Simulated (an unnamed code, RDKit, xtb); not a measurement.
# Isomers of C4H11O2P, a sample narrowed down, part 2 of 2

Which of a sample of isomers of C4H11O2P is the most stable in the gas at 298.15 K, and what are its properties? The sample is small against all isomers, and the most stable one of this formula need not be in it.

xtb, the unnamed code and PySCF; isolated molecules.

## (9) Energies at the top level

Single points at CCSD(T)/def2-SVP + MP2/def2-TZVPP - MP2/def2-SVP on the refined geometries decide the order.

c041b, CCSD(T)/def2-SVP:

Contents of input.yaml:

```yaml
basis:
  gaussian:
    orbitals: def2-SVP
crystal:
  periodic: [false, false, false]
  atoms:
    - {symbol: C, position_ang: [-1.933239, 2.400375, -1.977321]}
    - {symbol: C, position_ang: [-1.629143, 1.639999, -0.682835]}
    - {symbol: C, position_ang: [0.232493, -0.034683, 0.861213]}
    - {symbol: C, position_ang: [1.582790, -0.753709, 0.938982]}
    - {symbol: O, position_ang: [0.209041, -0.068887, -1.949267]}
    - {symbol: O, position_ang: [1.057870, 2.056228, -0.670439]}
    - {symbol: P, position_ang: [-0.008725, 0.797817, -0.747599]}
    - {symbol: H, position_ang: [-2.933749, 2.858137, -1.940775]}
    - {symbol: H, position_ang: [-1.891102, 1.722072, -2.842703]}
    - {symbol: H, position_ang: [-1.197333, 3.202983, -2.140441]}
    - {symbol: H, position_ang: [-2.384016, 0.856099, -0.499809]}
    - {symbol: H, position_ang: [-1.635005, 2.310738, 0.192853]}
    - {symbol: H, position_ang: [1.653615, 2.006576, -1.433113]}
    - {symbol: H, position_ang: [-0.601142, -0.748984, 0.973635]}
    - {symbol: H, position_ang: [0.127488, 0.719140, 1.659637]}
    - {symbol: H, position_ang: [2.412882, -0.034737, 0.859151]}
    - {symbol: H, position_ang: [1.682559, -1.478114, 0.116756]}
    - {symbol: H, position_ang: [1.689289, -1.291988, 1.893347]}
correlation:
  method: ccsd_t
  frozen_orbitals: {H: 0, O: 1, P: 5, C: 1}
```

Command:

```console
$ dft run input.yaml --threads 4 --pin off --max-ram 7830MiB --events-out events.jsonl --progress --plain --runs-dir runs
```

The log of the run (excerpt; [...] marks lines left out):

```text
Warning: RAYON_NUM_THREADS=4 ignored (pool sized by the plan → 4); use --threads N
Functional definition: HF
  name "HF"
[...]
1573 factors; integrals over basis functions are off by at most 1.5e-3 eV
[...]
mean field -17634.56440366 eV, -648.0582886975 hartree, gradient 2.2e-6 eV, S^2 0.000000; 0 other end points of the search recorded, 0 dependent functions left out
11 core orbitals not correlated: weight in the atoms' cores, before any rotation towards them, 1.000 or more for the frozen orbitals, at most 0.000 for the correlated occupied ones
reference -17634.56440366 eV, -648.0582886975 hartree; 22, 22 occupied and 124, 124 virtual orbitals, 1573 factors
second order -29.16190231 eV of doubles, -0.00000000 eV of singles
cycle   1  -30.08860161 eV  change   -9.3e-1 eV  update   1.3e-1
[...]
cycle   9  -31.02142447 eV  change   -6.1e-6 eV  update   2.5e-5
perturbative correction -0.89798942 eV, -0.0330005025 hartree
Total energy: -17666.48381755 eV, -649.2313055223 hartree
```

It took 16 s on 4 threads of AMD EPYC 9R45 (Zen 5), shared host; peak memory 1.7 GiB.

## (10) c041b at MP2/def2-TZVPP

Contents of input.yaml:

```yaml
crystal:
  periodic: [false, false, false]
  atoms:
    - symbol: C
      position_ang: [-1.933239, 2.400375, -1.977321]
    - symbol: C
      position_ang: [-1.629143, 1.639999, -0.682835]
    - symbol: C
      position_ang: [0.232493, -0.034683, 0.861213]
    - symbol: C
      position_ang: [1.582790, -0.753709, 0.938982]
    - symbol: O
      position_ang: [0.209041, -0.068887, -1.949267]
    - symbol: O
      position_ang: [1.057870, 2.056228, -0.670439]
    - symbol: P
      position_ang: [-0.008725, 0.797817, -0.747599]
    - symbol: H
      position_ang: [-2.933749, 2.858137, -1.940775]
    - symbol: H
      position_ang: [-1.891102, 1.722072, -2.842703]
    - symbol: H
      position_ang: [-1.197333, 3.202983, -2.140441]
    - symbol: H
      position_ang: [-2.384016, 0.856099, -0.499809]
    - symbol: H
      position_ang: [-1.635005, 2.310738, 0.192853]
    - symbol: H
      position_ang: [1.653615, 2.006576, -1.433113]
    - symbol: H
      position_ang: [-0.601142, -0.748984, 0.973635]
    - symbol: H
      position_ang: [0.127488, 0.719140, 1.659637]
    - symbol: H
      position_ang: [2.412882, -0.034737, 0.859151]
    - symbol: H
      position_ang: [1.682559, -1.478114, 0.116756]
    - symbol: H
      position_ang: [1.689289, -1.291988, 1.893347]
basis:
  gaussian: {orbitals: def2-TZVPP}
total_charge: 0
correlation: {method: mp2, frozen_orbitals: {H: 0, O: 1, P: 5, C: 1}}
```

Command:

```console
$ dft run input.yaml --threads 4 --pin off --max-ram 7830MiB --events-out events.jsonl --progress --plain --runs-dir runs
```

The log of the run:

```text
Warning: RAYON_NUM_THREADS=4 ignored (pool sized by the plan → 4); use --threads N
[... 2 set-up lines as earlier in the session ...]
  exchange = exact_x
  correlation = 0
2249 factors; integrals over basis functions are off by at most 1.1e-3 eV
mean field evaluation 1: about -17640.7651 eV, gradient 5.8e1 eV
mean field evaluation 2: about -17641.2270 eV, gradient 5.9e1 eV
mean field evaluation 4: about -17648.2487 eV, gradient 6.8e0 eV
mean field evaluation 8: about -17648.3958 eV, gradient 7.1e-1 eV
mean field -17648.39689009 eV, -648.5666231976 hartree, gradient 3.4e-6 eV, S^2 0.000000; 0 other end points of the search recorded, 0 dependent functions left out
11 core orbitals not correlated: weight in the atoms' cores, before any rotation towards them, 1.000 or more for the frozen orbitals, at most 0.000 for the correlated occupied ones
reference -17648.39689009 eV, -648.5666231976 hartree; 22, 22 occupied and 349, 349 virtual orbitals, 2249 factors
second order -36.47017515 eV of doubles, -0.00000000 eV of singles
Total energy: -17684.86706523 eV, -649.9068774138 hartree
```

Run time: 4.8 s. Hardware: 4 threads of AMD EPYC 9R45 (Zen 5), shared host; peak memory 1.5 GiB.

## (11) c299a at CCSD(T)/def2-SVP

Contents of input.yaml:

```yaml
crystal:
  periodic: [false, false, false]
  atoms:
    - {symbol: C, position_ang: [-2.025738, -0.093556, -0.034871]}
    - {symbol: C, position_ang: [-0.624965, 0.457984, 0.244821]}
    - {symbol: C, position_ang: [0.441479, -0.626010, 0.481767]}
    - {symbol: C, position_ang: [1.880573, -0.545576, -2.082753]}
    - {symbol: O, position_ang: [-0.221357, -2.349556, -1.651600]}
    - {symbol: O, position_ang: [2.060074, -2.622872, -0.381345]}
    - {symbol: P, position_ang: [0.903150, -1.618941, -0.985423]}
    - {symbol: H, position_ang: [-2.396180, -0.675844, 0.825610]}
    - {symbol: H, position_ang: [-2.741022, 0.724468, -0.215782]}
    - {symbol: H, position_ang: [-2.024525, -0.762496, -0.908058]}
    - {symbol: H, position_ang: [-0.308612, 1.116400, -0.584546]}
    - {symbol: H, position_ang: [-0.653698, 1.107275, 1.136938]}
    - {symbol: H, position_ang: [0.090734, -1.358359, 1.229857]}
    - {symbol: H, position_ang: [1.373248, -0.191868, 0.882580]}
    - {symbol: H, position_ang: [1.259476, 0.285888, -2.447282]}
    - {symbol: H, position_ang: [2.199470, -1.149754, -2.944893]}
    - {symbol: H, position_ang: [2.767450, -0.148692, -1.567185]}
    - {symbol: H, position_ang: [1.752954, -3.538312, -0.465364]}
basis:
  gaussian: {orbitals: def2-SVP}
correlation: {method: ccsd_t, frozen_orbitals: {H: 0, O: 1, P: 5, C: 1}}
```

Command:

```console
$ dft run input.yaml --threads 4 --pin off --max-ram 7830MiB --events-out events.jsonl --progress --plain --runs-dir runs
```

The log of the run (excerpt; [...] marks lines left out):

```text
Warning: RAYON_NUM_THREADS=4 ignored (pool sized by the plan → 4); use --threads N
[... 2 set-up lines as earlier in the session ...]
[...]
1574 factors; integrals over basis functions are off by at most 1.4e-3 eV
[...]
mean field -17634.54169750 eV, -648.0574542615 hartree, gradient 1.6e-6 eV, S^2 0.000000; 0 other end points of the search recorded, 0 dependent functions left out
11 core orbitals not correlated: weight in the atoms' cores, before any rotation towards them, 1.000 or more for the frozen orbitals, at most 0.000 for the correlated occupied ones
reference -17634.54169750 eV, -648.0574542615 hartree; 22, 22 occupied and 124, 124 virtual orbitals, 1574 factors
second order -29.17200598 eV of doubles, -0.00000000 eV of singles
cycle   1  -30.10061327 eV  change   -9.3e-1 eV  update   1.2e-1
[...]
cycle   9  -31.02791834 eV  change   -6.9e-6 eV  update   2.6e-5
perturbative correction -0.89944131 eV, -0.0330538586 hartree
Total energy: -17666.46905716 eV, -649.2307630876 hartree
```

Wall time 17 s (4 threads of AMD EPYC 9R45 (Zen 5), shared host); peak memory 1.7 GiB.

## (12) Free energies and the winner

Energies in kcal/mol from c912b; G adds the thermal terms to the CCSD(T)/def2-SVP + MP2/def2-TZVPP - MP2/def2-SVP energy. The columns left of the relaxed level are at the tight-binding geometries.

| label | SMILES | spin | GFN2-xTB | HF/STO-3G | r2SCAN-D4/def2-SVP | B3LYP/def2-SVP | HF/def2-SVP | MP2/def2-SVP | CCSD(T)/def2-SVP + MP2/def2-TZVPP - MP2/def2-SVP | G | share at equilibrium | T1 |
| --- | --- | --- | --- | --- | --- | --- | --- | --- | --- | --- | --- | --- |
| c912b | CC(C)[P@](C)(=O)O | singlet | 0.0 | 0.0 | 0.0 | 0.0 | 0.0 | 0.0 | 0.0 | 0.0 | 86.7 % | 0.012 |
| c041b | CCP(=O)(O)CC | singlet | 1.9 | -0.5 | 0.9 | -0.3 | -0.5 | 1.1 | 1.4 | 1.4 | 7.6 % | 0.012 |
| c299a | CCC[P@](C)(=O)O | singlet | 1.6 | -0.9 | 1.3 | 0.0 | 0.0 | 1.4 | 1.3 | 1.6 | 5.7 % | 0.012 |

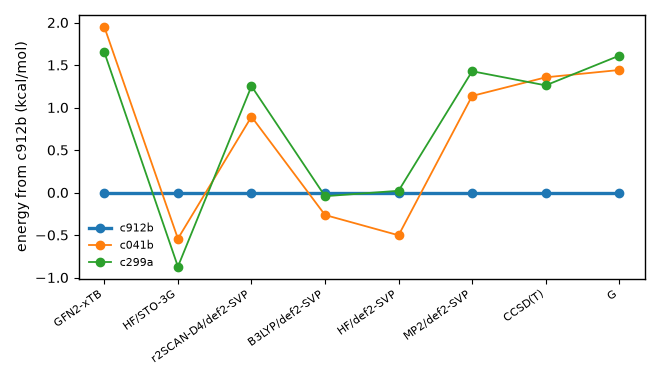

The finalists at each level, measured from c912b.

Lowest found: c912b, `CC(C)[P@](C)(=O)O`, a singlet. Some bond lengths: C1–C2 1.536 Å, C2–C3 1.536 Å, C2–P7 1.842 Å, C4–P7 1.820 Å, O5–P7 1.497 Å, O6–P7 1.650 Å, C1–H8 1.101 Å, C1–H9 1.100 Å, C1–H10 1.102 Å, C2–H11 1.105 Å, C3–H12 1.102 Å, C3–H13 1.102 Å, C3–H14 1.102 Å, C4–H15 1.100 Å, C4–H16 1.100 Å, C4–H17 1.099 Å. Some angles: C1–C2–C3 112.0°, C1–C2–P7 109.1°, C3–C2–P7 110.6°, C2–P7–C4 108.1°, C2–P7–O5 114.4°, C2–P7–O6 102.9°, C4–P7–O5 115.3°, C4–P7–O6 101.6°, O5–P7–O6 113.2°, C1–C2–H11 109.1°.

```xyz
18

C    -2.2557    0.9053   -0.4594
C    -1.1464    1.2414    0.5481
C    -1.2304    2.6967    1.0313
C     1.7637    1.0309    1.0719
O     0.7647    1.7068   -1.4624
O     0.4501   -0.7169   -0.4970
P     0.4928    0.9095   -0.2251
H    -2.1558    1.5259   -1.3638
H    -2.2131   -0.1514   -0.7628
H    -3.2473    1.0954   -0.0181
H    -1.2237    0.5573    1.4126
H    -0.4893    2.9235    1.8141
H    -2.2275    2.9033    1.4529
H    -1.0634    3.3924    0.1937
H     1.5391    0.3603    1.9146
H     2.7252    0.7399    0.6234
H     1.8426    2.0674    1.4298
H     0.5542   -0.8758   -1.4475
```

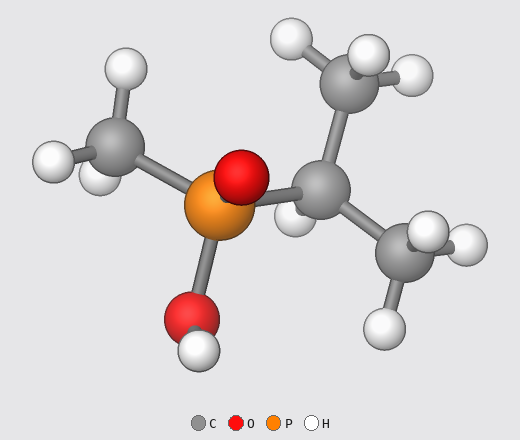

The lowest structure found, seen from a chosen angle (carbon grey, oxygen red, phosphorus orange, hydrogen white).

## (13) Outcome

The summary covers parts 1 to 2.

| quantity | value |
| --- | --- |
| lowest structure found | CC(C)[P@](C)(=O)O, singlet |
| next finalist | CCP(=O)(O)CC, singlet, 1.4 kcal/mol higher in G |
| share at equilibrium, among the finalists | 86.7 % |
| funnel | 23 starts, 23 minima at GFN2-xTB, 9 screening runs, 3 relaxed, 3 ranked |

In words: The lowest structure found is `CC(C)[P@](C)(=O)O`. Its margin of 1.4 kcal/mol is inside the likely error of CCSD(T)/def2-SVP + MP2/def2-TZVPP - MP2/def2-SVP with harmonic terms (about 1.5 kcal/mol), so the order of the first two is not settled. GFN2-xTB, r2SCAN-D4/def2-SVP and MP2/def2-SVP already put its bonding pattern lowest among the structures in one piece; HF/STO-3G favours the singlet CCC[P@](C)(=O)O; B3LYP/def2-SVP and HF/def2-SVP favour the singlet CCP(=O)(O)CC. 5 minima inside the window were never screened. Lowest found is not proven lowest: the search is finite, and each finalist counts with one conformer. Only 6 drawn patterns were tried, so whole families of isomers are missing, and the result ranks this sample alone.
